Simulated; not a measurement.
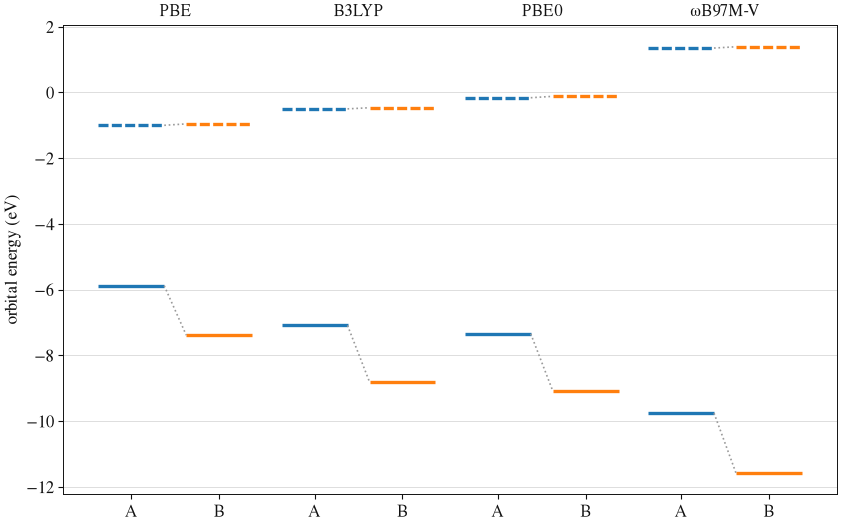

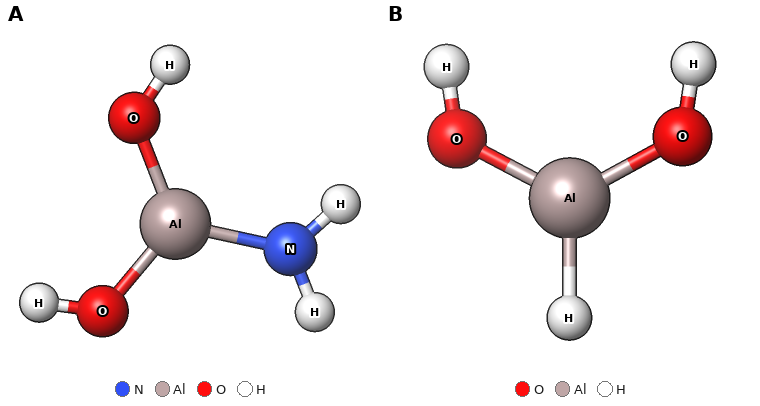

One change: A, AlNH₄O₂ (SMILES [NH2][Al]([OH])[OH]), becomes B, AlH₃O₂ (SMILES [OH][AlH][OH]). NH₂ on Al is replaced by H. HOMO (solid) and LUMO (dashed) computed in def2-TZVPP at PBE0-D4/def2-TZVP geometries, both minima by their frequencies, gas phase. Empty levels above zero depend strongly on the basis.

What does the change do to HOMO and LUMO?

Answer. PBE: the HOMO falls by 1.50 eV, the LUMO rises by 0.04 eV, and the separation goes from 4.88 to 6.43 eV. B3LYP: the HOMO falls by 1.72 eV, the LUMO rises by 0.03 eV, and the separation goes from 6.59 to 8.34 eV. PBE0: the HOMO falls by 1.74 eV, the LUMO rises by 0.04 eV, and the separation goes from 7.18 to 8.96 eV. ωB97M-V: the HOMO falls by 1.83 eV, the LUMO rises by 0.04 eV, and the separation goes from 11.11 to 12.97 eV.

Do the functionals agree on the effect?

Answer. They agree on the direction for both levels; the HOMO shift lies between −1.83 and −1.50 eV and the LUMO shift between 0.03 and 0.04 eV, while the separations themselves differ by up to 6.5 eV between functionals.
